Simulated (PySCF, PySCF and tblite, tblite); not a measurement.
# C8H4Cl2O2: telling isomers apart by computed NMR, part 3 of 4

PySCF and tblite. Atoms count from 0. The steps go on from the part before.

## (13) Shieldings, isomer C, conformer 1: PBE0/pcSseg-1

The job: settings as JSON, then the geometry in Å.

```
{"job": {"xc": "PBE0", "basis": "pcSseg-1", "kind": "nmr", "pop": false}, "charge": 0, "multiplicity": 1}
C     -2.982203     0.064651     0.072472
C     -2.557828     1.228721    -0.489284
O     -1.218324     1.274458    -0.556985
C     -0.742284     0.123818    -0.032570
C     -1.803607    -0.660108     0.372857
Cl    -1.715432    -2.199285     1.094954
C      0.675472    -0.091447     0.018653
O      1.156404    -1.238873     0.540558
C      2.495224    -1.186900     0.469823
C      2.886535    -0.006422    -0.097687
Cl     4.489488     0.502015    -0.390427
C      1.708012     0.714982    -0.395800
H     -3.987593    -0.250466     0.254797
H     -3.094890     2.075219    -0.868170
H      3.051402    -2.022500     0.842464
H      1.632026     1.681081    -0.847067
```

Standard output:

```text
coarse grid: 16592 points
cycle   1  E = -1376.9927711032  dE =  2.786e+00  |g| = 5.608e-01  |ddm| = 4.465e+00
cycle   2  E = -1376.9513674880  dE =  4.140e-02  |g| = 7.527e-01  |ddm| = 1.032e+00
cycle   3  E = -1377.0532566793  dE = -1.019e-01  |g| = 1.139e-01  |ddm| = 6.004e-01
cycle   4  E = -1377.0552083771  dE = -1.952e-03  |g| = 5.636e-02  |ddm| = 1.318e-01
cycle   5  E = -1377.0559506309  dE = -7.423e-04  |g| = 1.257e-02  |ddm| = 6.037e-02
cycle   6  E = -1377.0559861349  dE = -3.550e-05  |g| = 3.952e-03  |ddm| = 1.617e-02
cycle   7  E = -1377.0559887330  dE = -2.598e-06  |g| = 1.933e-03  |ddm| = 4.945e-03
final grid: 157064 points
cycle   8  E = -1377.1454735864  dE = -3.379e-05  |g| = 1.409e-02  |ddm| = 5.416e-02
cycle   9  E = -1377.1454113300  dE =  6.226e-05  |g| = 2.303e-02  |ddm| = 2.736e-02
cycle  10  E = -1377.1455084404  dE = -9.711e-05  |g| = 2.285e-03  |ddm| = 1.817e-02
cycle  11  E = -1377.1455095267  dE = -1.086e-06  |g| = 6.683e-04  |ddm| = 2.569e-03
cycle  12  E = -1377.1455096213  dE = -9.466e-08  |g| = 1.717e-04  |ddm| = 6.811e-04
cycle  13  E = -1377.1455096270  dE = -5.680e-09  |g| = 6.504e-05  |ddm| = 1.908e-04
cycle  14  E = -1377.1455096279  dE = -8.868e-10  |g| = 2.100e-05  |ddm| = 7.595e-05
converged SCF energy = -1377.1455096279

GIAO shielding tensors (ppm)
atom      isotropic    diamagn.    paramagn.     s11        s22        s33       span
  0 C       65.283     253.144    -187.861    -15.547     65.418    145.976    161.523
  1 C       41.462     248.106    -206.644    -36.320     51.879    108.828    145.148
  2 O       57.019     397.156    -340.136    -78.113      0.359    248.812    326.925
  3 C       38.734     249.581    -210.846    -28.844     42.318    102.729    131.574
  4 C       60.556     253.179    -192.623     -0.641     63.141    119.167    119.808
  5 Cl     809.336    1147.210    -337.873    619.678    835.686    972.646    352.968
  6 C       35.126     248.143    -213.017    -31.073     38.753     97.699    128.772
  7 O       53.287     394.255    -340.968    -95.026     -3.201    258.087    353.112
  8 C       43.091     246.015    -202.924    -31.684     57.498    103.459    135.143
  9 C       55.806     259.852    -204.046    -18.413     66.808    119.023    137.437
 10 Cl     829.142    1144.095    -314.953    643.336    825.086   1019.004    375.668
 11 C       71.842     250.760    -178.918      3.371     63.423    148.730    145.359
 12 H       25.041      30.702      -5.662     22.525     25.081     27.516      4.991
 13 H       24.312      28.580      -4.268     21.030     25.233     26.672      5.642
 14 H       24.223      28.960      -4.737     20.573     25.230     26.865      6.293
 15 H       24.812      32.631      -7.819     20.696     25.107     28.633      7.936
```

Wall time 52 s (1 thread of Arm Neoverse V1, shared host).

This run: HOMO -6.12 eV, LUMO -1.28 eV; dipole 1.84 D.

## (14) Shieldings, isomer C, conformer 2: PBE0/pcSseg-1

The job: settings as JSON, then the geometry in Å.

```
{"job": {"xc": "PBE0", "basis": "pcSseg-1", "kind": "nmr", "pop": false}, "charge": 0, "multiplicity": 1}
C     -2.927550    -0.247286    -0.436399
C     -2.659663    -1.037084     0.639374
O     -1.355722    -1.012756     0.943543
C     -0.739448    -0.196797     0.061795
C     -1.680704     0.302622    -0.816412
Cl    -1.409490     1.374457    -2.110449
C      0.677649     0.014071     0.155862
O      1.366241    -0.613593     1.133793
C      2.653819    -0.261902     1.015783
C      2.808008     0.594958    -0.037970
Cl     4.265058     1.306584    -0.569799
C      1.526585     0.781351    -0.605508
H     -3.872188    -0.070751    -0.905438
H     -3.293876    -1.645675     1.252451
H      3.353422    -0.670060     1.715951
H      1.280260     1.390805    -1.447989
```

Standard output:

```text
coarse grid: 16592 points
cycle   1  E = -1376.9922444796  dE =  2.794e+00  |g| = 5.644e-01  |ddm| = 4.481e+00
cycle   2  E = -1376.9447509210  dE =  4.749e-02  |g| = 7.778e-01  |ddm| = 1.042e+00
cycle   3  E = -1377.0521084352  dE = -1.074e-01  |g| = 1.335e-01  |ddm| = 6.274e-01
cycle   4  E = -1377.0547360451  dE = -2.628e-03  |g| = 7.018e-02  |ddm| = 1.696e-01
cycle   5  E = -1377.0559307437  dE = -1.195e-03  |g| = 1.318e-02  |ddm| = 7.827e-02
cycle   6  E = -1377.0559664105  dE = -3.567e-05  |g| = 5.672e-03  |ddm| = 1.893e-02
cycle   7  E = -1377.0559732138  dE = -6.803e-06  |g| = 2.015e-03  |ddm| = 6.689e-03
final grid: 157064 points
cycle   8  E = -1377.1456422327  dE = -3.276e-05  |g| = 1.405e-02  |ddm| = 5.589e-02
cycle   9  E = -1377.1455686029  dE =  7.363e-05  |g| = 2.414e-02  |ddm| = 2.853e-02
cycle  10  E = -1377.1456762885  dE = -1.077e-04  |g| = 2.630e-03  |ddm| = 1.989e-02
cycle  11  E = -1377.1456778803  dE = -1.592e-06  |g| = 7.261e-04  |ddm| = 3.210e-03
cycle  12  E = -1377.1456779980  dE = -1.178e-07  |g| = 1.795e-04  |ddm| = 7.856e-04
cycle  13  E = -1377.1456780049  dE = -6.887e-09  |g| = 6.234e-05  |ddm| = 2.072e-04
cycle  14  E = -1377.1456780058  dE = -8.558e-10  |g| = 2.012e-05  |ddm| = 7.551e-05
converged SCF energy = -1377.1456780058

GIAO shielding tensors (ppm)
atom      isotropic    diamagn.    paramagn.     s11        s22        s33       span
  0 C       65.757     252.807    -187.049    -14.887     65.955    146.203    161.090
  1 C       41.726     248.214    -206.488    -36.106     50.585    110.698    146.804
  2 O       50.646     395.241    -344.595    -93.994    -10.604    256.536    350.530
  3 C       39.554     248.887    -209.334    -23.439     38.970    103.130    126.569
  4 C       62.605     253.713    -191.108      2.566     66.671    118.577    116.011
  5 Cl     804.208    1148.602    -344.394    626.605    833.410    952.609    326.003
  6 C       37.267     248.659    -211.393    -23.551     34.957    100.394    123.945
  7 O       51.606     393.499    -341.893    -88.648     -8.944    252.411    341.059
  8 C       43.712     246.242    -202.530    -30.493     56.032    105.598    136.091
  9 C       55.559     259.273    -203.714    -19.051     67.682    118.048    137.099
 10 Cl     827.768    1144.181    -316.412    643.056    821.167   1019.083    376.027
 11 C       70.178     250.968    -180.790      4.080     57.867    148.588    144.508
 12 H       24.982      30.763      -5.781     22.327     25.041     27.578      5.251
 13 H       24.252      28.270      -4.018     20.903     25.223     26.631      5.728
 14 H       24.256      28.617      -4.362     20.614     25.296     26.857      6.243
 15 H       24.344      32.838      -8.494     18.959     22.898     31.174     12.216
```

It took 53 s on 1 thread of Arm Neoverse V1, shared host.

Key values: HOMO -6.14 eV, LUMO -1.27 eV; dipole 2.02 D.

## (15) The ensemble, isomer C: properties at PBE0/pcSseg-1

The job: settings as JSON, then the geometry in Å.

```
{"job": {"study": "conf", "smiles": "Clc1coc(-c2occc2Cl)c1", "search": {"seed": 4649, "n_embed": 200, "ff_keep": 30, "window": 2.5, "nmax": 7, "temps": [250, 298.15, 350], "t_ref": 298.15, "order": 0.002}, "level": {"nmr": {"xc": "PBE0", "basis": "pcSseg-1"}}, "kind": "conf"}, "charge": 0, "multiplicity": 1}
C     -2.927550    -0.247286    -0.436399
C     -2.659663    -1.037084     0.639374
O     -1.355722    -1.012756     0.943543
C     -0.739448    -0.196797     0.061795
C     -1.680704     0.302622    -0.816412
Cl    -1.409490     1.374457    -2.110449
C      0.677649     0.014071     0.155862
O      1.366241    -0.613593     1.133793
C      2.653819    -0.261902     1.015783
C      2.808008     0.594958    -0.037970
Cl     4.265058     1.306584    -0.569799
C      1.526585     0.781351    -0.605508
H     -3.872188    -0.070751    -0.905438
H     -3.293876    -1.645675     1.252451
H      3.353422    -0.670060     1.715951
H      1.280260     1.390805    -1.447989
```

Standard output:

```text
conformer  sym    E(xTB)   E(DFT)   G(298.15 K)  weight  dipole/D
    1     Cs      0.000    0.229    0.211   0.4118    1.844
    2     Cs      0.325    0.000    0.000   0.5882    2.023

mean shielding (ppm) by class
class atoms           250 K   298.15 K      350 K
  0 C  0             65.569     65.562     65.556
  1 C  1             41.621     41.617     41.614
  2 O  2             53.175     53.271     53.344
  3 C  3             39.229     39.216     39.207
  4 C  4             61.792     61.761     61.737
  5 Cl 5            806.243     806.32    806.379
  6 C  6             36.417     36.385     36.361
  7 O  7             52.273     52.298     52.318
  8 C  8             43.466     43.457     43.449
  9 C  9             55.657     55.661     55.664
 10 Cl 10           828.313    828.334     828.35
 11 C  11            70.838     70.863     70.882
 12 H  12            25.005     25.006     25.007
 13 H  13            24.276     24.277     24.277
 14 H  14            24.243     24.242     24.242
 15 H  15             24.53     24.537     24.542
```

Run time: 1.8 min. Hardware: 1 thread of Arm Neoverse V1, shared host. This counts the runs that the step sums up.

The search (ETKDG and KDG, MMFF94s, GFN2-xTB) embedded 200 structures, kept 2 distinct ones after the force field and 2 after xTB; 2 were carried on (window 2.5 kcal/mol at the search's own energies). Energies: PBE0/pcSseg-1 with D3(BJ).

The conformers at 298 K:

| no. | group | mirror pair | ΔE xTB | ΔE DFT | ΔG | weight (%) | μ (D) | O2–C3–C6–O7 (°) | A, B, C (GHz) |
| --- | --- | --- | --- | --- | --- | --- | --- | --- | --- |
| 1 | Cs | no | 0.00 | 0.23 | 0.21 | 41.2 | 1.84 | -180 | 1.63, 0.38, 0.31 |
| 2 | Cs | no | 0.33 | 0.00 | 0.00 | 58.8 | 2.02 | 0 | 1.44, 0.41, 0.32 |

Energies in kcal/mol. ΔG holds xTB vibrations and rotation, symmetry numbers and mirror pairs.

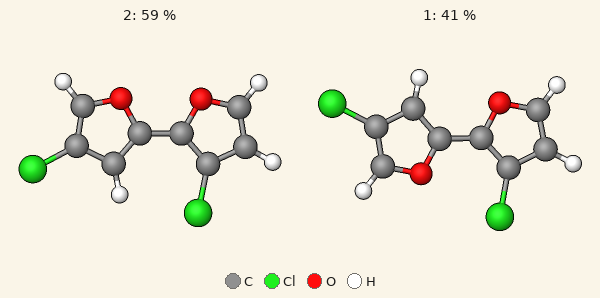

The conformers with their weights.

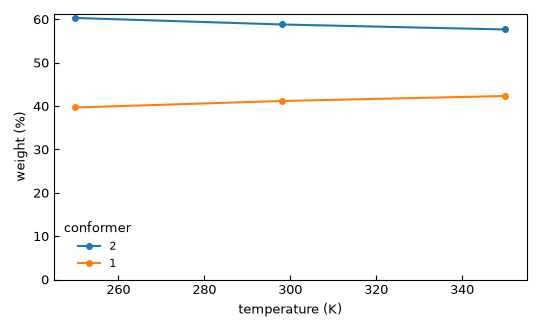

Weights against temperature.

How the weights hang on the way they are made:

| scheme | 2 | 1 | mean μ (D) |
| --- | --- | --- | --- |
| DFT free energy | 59 | 41 | 1.95 |
| DFT energy, symmetry counted | 60 | 40 | 1.95 |
| DFT energy alone | 60 | 40 | 1.95 |
| xTB energy, symmetry counted | 37 | 63 | 1.91 |
| xTB free energy | 36 | 64 | 1.91 |
| lowest conformer only | 100 | 0 | 2.02 |
| equal weights | 50 | 50 | 1.93 |
| conformers found from three starts alone | 0 | 100 | 1.84 |

Shifts against references run at the same level ($^{17}$O H2O 336.1, $^{13}$C TMS 186.9, $^{35}$Cl HCl 950, $^{1}$H TMS 31.72 ppm of shielding), by class of atoms, at 298 K:

| atoms | environment | no. 2 | no. 1 | average |
| --- | --- | --- | --- | --- |
| C6 | substituted aromatic carbon next to the ring oxygen | 149.7 | 151.8 | 150.5 |
| C3 | substituted aromatic carbon next to the ring oxygen | 147.4 | 148.2 | 147.7 |
| C1 | aromatic CH next to the ring oxygen | 145.2 | 145.5 | 145.3 |
| C8 | aromatic CH next to the ring oxygen | 143.2 | 143.8 | 143.5 |
| C9 | aromatic carbon bearing chlorine | 131.4 | 131.1 | 131.3 |
| C4 | aromatic carbon bearing chlorine | 124.3 | 126.4 | 125.2 |
| C0 | aromatic CH | 121.2 | 121.6 | 121.4 |
| C11 | aromatic CH | 116.7 | 115.1 | 116.1 |
| H14 | hydrogen on an aromatic CH next to the ring oxygen | 7.46 | 7.49 | 7.47 |
| H13 | hydrogen on an aromatic CH next to the ring oxygen | 7.46 | 7.40 | 7.44 |
| H15 | hydrogen on an aromatic CH | 7.37 | 6.90 | 7.18 |
| H12 | hydrogen on an aromatic CH | 6.73 | 6.68 | 6.71 |
| O7 | aromatic ring oxygen | 284.5 | 282.8 | 283.8 |
| O2 | aromatic ring oxygen | 285.4 | 279.1 | 282.8 |
| Cl5 | chlorine bonded to C | 146 | 140 | 143 |
| Cl10 | chlorine bonded to C | 122 | 121 | 121 |

Effective distances for nuclear Overhauser effects, ⟨r⁻⁶⟩^(−1/6) over all pairs of two classes (Å): H12···H13 2.73.

## (16) Shieldings, isomer C, conformer 1: HSE06/pcSseg-1 in acetone

The job: settings as JSON, then the geometry in Å.

```
{"job": {"xc": "HSE06", "basis": "pcSseg-1", "solvent": "acetone", "grid": 3, "kind": "nmr", "pop": false}, "charge": 0, "multiplicity": 1}
C     -2.982203     0.064651     0.072472
C     -2.557828     1.228721    -0.489284
O     -1.218324     1.274458    -0.556985
C     -0.742284     0.123818    -0.032570
C     -1.803607    -0.660108     0.372857
Cl    -1.715432    -2.199285     1.094954
C      0.675472    -0.091447     0.018653
O      1.156404    -1.238873     0.540558
C      2.495224    -1.186900     0.469823
C      2.886535    -0.006422    -0.097687
Cl     4.489488     0.502015    -0.390427
C      1.708012     0.714982    -0.395800
H     -3.987593    -0.250466     0.254797
H     -3.094890     2.075219    -0.868170
H      3.051402    -2.022500     0.842464
H      1.632026     1.681081    -0.847067
```

Standard output:

```text
coarse grid: 16592 points
cycle   1  E = -1377.0663249506  dE =  2.689e+00  |g| = 5.628e-01  |ddm| = 4.487e+00
cycle   2  E = -1377.0108057839  dE =  5.552e-02  |g| = 7.908e-01  |ddm| = 9.959e-01
cycle   3  E = -1377.1244991748  dE = -1.137e-01  |g| = 1.200e-01  |ddm| = 6.168e-01
cycle   4  E = -1377.1267451757  dE = -2.246e-03  |g| = 5.556e-02  |ddm| = 1.318e-01
cycle   5  E = -1377.1274778594  dE = -7.327e-04  |g| = 1.231e-02  |ddm| = 5.663e-02
cycle   6  E = -1377.1275112702  dE = -3.341e-05  |g| = 3.899e-03  |ddm| = 1.463e-02
cycle   7  E = -1377.1275148576  dE = -3.587e-06  |g| = 1.694e-03  |ddm| = 4.619e-03
final grid: 218104 points
cycle   8  E = -1377.2286298463  dE = -5.951e-05  |g| = 6.669e-03  |ddm| = 6.293e-02
cycle   9  E = -1377.2286208513  dE =  8.995e-06  |g| = 9.257e-03  |ddm| = 1.623e-02
cycle  10  E = -1377.2286405352  dE = -1.968e-05  |g| = 1.528e-03  |ddm| = 9.459e-03
cycle  11  E = -1377.2286410475  dE = -5.123e-07  |g| = 4.131e-04  |ddm| = 1.574e-03
cycle  12  E = -1377.2286410525  dE = -5.050e-09  |g| = 9.437e-05  |ddm| = 4.109e-04
cycle  13  E = -1377.2286410542  dE = -1.643e-09  |g| = 4.018e-05  |ddm| = 1.018e-04
cycle  14  E = -1377.2286410545  dE = -3.311e-10  |g| = 9.914e-06  |ddm| = 4.060e-05
converged SCF energy = -1377.2286410545

GIAO shielding tensors (ppm)
atom      isotropic    diamagn.    paramagn.     s11        s22        s33       span
  0 C       64.298     252.086    -187.788    -16.210     63.059    146.045    162.255
  1 C       37.620     247.699    -210.079    -41.270     46.212    107.918    149.189
  2 O       55.923     397.562    -341.639    -78.154     -2.028    247.951    326.104
  3 C       38.254     249.579    -211.325    -28.576     41.460    101.879    130.455
  4 C       60.670     253.718    -193.049     -1.805     65.985    117.828    119.633
  5 Cl     816.299    1147.238    -330.939    631.615    838.575    978.708    347.093
  6 C       34.293     248.397    -214.104    -31.881     38.358     96.402    128.283
  7 O       55.091     394.796    -339.705    -90.267     -2.989    258.530    348.797
  8 C       40.260     245.394    -205.134    -35.115     52.668    103.228    138.344
  9 C       55.996     260.562    -204.566    -18.913     69.437    117.463    136.376
 10 Cl     833.964    1144.187    -310.224    653.205    825.417   1023.269    370.065
 11 C       70.846     250.473    -179.627      2.625     60.920    148.994    146.369
 12 H       24.739      30.417      -5.678     22.052     24.802     27.362      5.310
 13 H       23.961      28.071      -4.110     20.542     24.877     26.463      5.921
 14 H       23.921      28.514      -4.593     20.114     25.053     26.597      6.484
 15 H       24.558      32.319      -7.761     20.335     25.000     28.340      8.005
```

Wall time 82 s (1 thread of Arm Neoverse V1, shared host); peak memory 1.6 GiB.

This run: HOMO -5.70 eV, LUMO -1.61 eV; dipole 2.36 D.

## (17) Shieldings, isomer C, conformer 2: HSE06/pcSseg-1 in acetone

The job: settings as JSON, then the geometry in Å.

```
{"job": {"xc": "HSE06", "basis": "pcSseg-1", "solvent": "acetone", "grid": 3, "kind": "nmr", "pop": false}, "charge": 0, "multiplicity": 1}
C     -2.927550    -0.247286    -0.436399
C     -2.659663    -1.037084     0.639374
O     -1.355722    -1.012756     0.943543
C     -0.739448    -0.196797     0.061795
C     -1.680704     0.302622    -0.816412
Cl    -1.409490     1.374457    -2.110449
C      0.677649     0.014071     0.155862
O      1.366241    -0.613593     1.133793
C      2.653819    -0.261902     1.015783
C      2.808008     0.594958    -0.037970
Cl     4.265058     1.306584    -0.569799
C      1.526585     0.781351    -0.605508
H     -3.872188    -0.070751    -0.905438
H     -3.293876    -1.645675     1.252451
H      3.353422    -0.670060     1.715951
H      1.280260     1.390805    -1.447989
```

Standard output:

```text
coarse grid: 16592 points
cycle   1  E = -1377.0658419396  dE =  2.696e+00  |g| = 5.647e-01  |ddm| = 4.503e+00
cycle   2  E = -1377.0077326288  dE =  5.811e-02  |g| = 8.010e-01  |ddm| = 9.904e-01
cycle   3  E = -1377.1239686481  dE = -1.162e-01  |g| = 1.274e-01  |ddm| = 6.184e-01
cycle   4  E = -1377.1265217084  dE = -2.553e-03  |g| = 5.996e-02  |ddm| = 1.458e-01
cycle   5  E = -1377.1273848808  dE = -8.632e-04  |g| = 1.264e-02  |ddm| = 6.367e-02
cycle   6  E = -1377.1274197894  dE = -3.491e-05  |g| = 4.534e-03  |ddm| = 1.597e-02
cycle   7  E = -1377.1274237772  dE = -3.988e-06  |g| = 1.803e-03  |ddm| = 5.331e-03
final grid: 218104 points
cycle   8  E = -1377.2286057748  dE = -5.830e-05  |g| = 6.649e-03  |ddm| = 6.441e-02
cycle   9  E = -1377.2285956333  dE =  1.014e-05  |g| = 9.459e-03  |ddm| = 1.681e-02
cycle  10  E = -1377.2286159940  dE = -2.036e-05  |g| = 1.562e-03  |ddm| = 9.880e-03
cycle  11  E = -1377.2286167241  dE = -7.301e-07  |g| = 4.010e-04  |ddm| = 1.619e-03
cycle  12  E = -1377.2286167643  dE = -4.016e-08  |g| = 9.504e-05  |ddm| = 3.999e-04
cycle  13  E = -1377.2286167572  dE =  7.041e-09  |g| = 4.014e-05  |ddm| = 1.160e-04
cycle  14  E = -1377.2286167576  dE = -3.815e-10  |g| = 1.013e-05  |ddm| = 4.665e-05
converged SCF energy = -1377.2286167576

GIAO shielding tensors (ppm)
atom      isotropic    diamagn.    paramagn.     s11        s22        s33       span
  0 C       64.311     251.852    -187.541    -16.283     62.961    146.256    162.540
  1 C       38.230     247.885    -209.656    -40.462     45.405    109.747    150.209
  2 O       53.124     396.052    -342.928    -88.056     -9.625    257.053    345.109
  3 C       39.360     249.123    -209.763    -23.020     38.873    102.228    125.248
  4 C       61.407     253.993    -192.587      0.369     66.434    117.418    117.049
  5 Cl     804.584    1148.535    -343.951    628.884    833.725    951.142    322.258
  6 C       36.351     248.904    -212.553    -24.451     34.276     99.229    123.680
  7 O       53.564     394.141    -340.577    -83.438     -9.080    253.210    336.648
  8 C       40.890     245.508    -204.618    -33.855     51.094    105.432    139.286
  9 C       55.855     259.914    -204.059    -19.408     70.428    116.545    135.953
 10 Cl     832.705    1144.266    -311.561    653.152    821.512   1023.451    370.299
 11 C       69.890     250.959    -181.069      4.086     56.823    148.760    144.674
 12 H       24.656      30.491      -5.835     21.850     24.737     27.381      5.531
 13 H       23.926      27.770      -3.844     20.432     24.893     26.452      6.020
 14 H       23.943      28.157      -4.214     20.129     25.068     26.631      6.502
 15 H       24.191      32.584      -8.393     18.738     22.828     31.006     12.268
```

Run time: 82 s. Hardware: 1 thread of Arm Neoverse V1, shared host; peak memory 1.5 GiB.

In short: HOMO -5.71 eV, LUMO -1.60 eV; dipole 2.53 D.

## (18) The ensemble, isomer C: properties at HSE06/pcSseg-1 in acetone

Changed since step 15:

```diff
@@ -1,2 +1,2 @@
-{"job": {"study": "conf", "smiles": "Clc1coc(-c2occc2Cl)c1", "search": {"seed": 4649, "n_embed": 200, "ff_keep": 30, "window": 2.5, "nmax": 7, "temps": [250, 298.15, 350], "t_ref": 298.15, "order": 0.002}, "level": {"nmr": {"xc": "PBE0", "basis": "pcSseg-1"}}, "kind": "conf"}, "charge": 0, "multiplicity": 1}
+{"job": {"study": "conf", "smiles": "Clc1coc(-c2occc2Cl)c1", "search": {"seed": 4649, "n_embed": 200, "ff_keep": 30, "window": 2.5, "nmax": 7, "temps": [250, 298.15, 350], "t_ref": 298.15, "order": 0.002}, "level": {"nmr": {"xc": "HSE06", "basis": "pcSseg-1", "solvent": "acetone", "grid": 3}, "change": "HSE06/pcSseg-1; solvent acetone; grid level 3"}, "kind": "conf"}, "charge": 0, "multiplicity": 1}
 C     -2.927550    -0.247286    -0.436399
```

Standard output:

```text
conformer  sym    E(xTB)   E(DFT)   G(298.15 K)  weight  dipole/D
    1     Cs      0.000    0.074    0.056   0.4762    2.364
    2     Cs      0.325    0.000    0.000   0.5238    2.527

mean shielding (ppm) by class
class atoms           250 K   298.15 K      350 K
  0 C  0             64.305     64.305     64.305
  1 C  1             37.941     37.939     37.938
  2 O  2             54.449     54.457     54.463
  3 C  3             38.837     38.834     38.831
  4 C  4             61.058     61.056     61.054
  5 Cl 5            810.128    810.163    810.188
  6 C  6             35.377     35.371     35.367
  7 O  7             54.287     54.291     54.295
  8 C  8             40.592      40.59     40.589
  9 C  9             55.922     55.922     55.922
 10 Cl 10           833.301    833.304    833.307
 11 C  11            70.342     70.345     70.347
 12 H  12            24.695     24.695     24.696
 13 H  13            23.942     23.942     23.942
 14 H  14            23.933     23.933     23.932
 15 H  15            24.364     24.366     24.366
```

It took 2.7 min on 1 thread of Arm Neoverse V1, shared host. This counts the runs that the step sums up.

Against the first level, at 298 K (shieldings, ppm; largest changes first):

| atoms | PBE0/pcSseg-1 | HSE06/pcSseg-1 in acetone | change |
| --- | --- | --- | --- |
| Cl10 | 828 | 833 | +5 |
| Cl5 | 806 | 810 | +4 |
| C1 | 41.6 | 37.9 | -3.7 |
| C8 | 43.5 | 40.6 | -2.9 |
| O7 | 52.3 | 54.3 | +2.0 |
| C0 | 65.6 | 64.3 | -1.3 |
| O2 | 53.3 | 54.5 | +1.2 |
| C6 | 36.4 | 35.4 | -1.0 |
| C4 | 61.8 | 61.1 | -0.7 |
| C11 | 70.9 | 70.3 | -0.5 |

Weights: from PBE0/pcSseg-1 energies 1: 41 %, 2: 59 %; from HSE06/pcSseg-1 in acetone energies 1: 48 %, 2: 52 % (with a dispersion term where the level has one and the same thermal terms, so they don't follow from the SCF energies alone). Times: 1.8 min and 2.7 min.

(Part 3 of 4 ends here.)
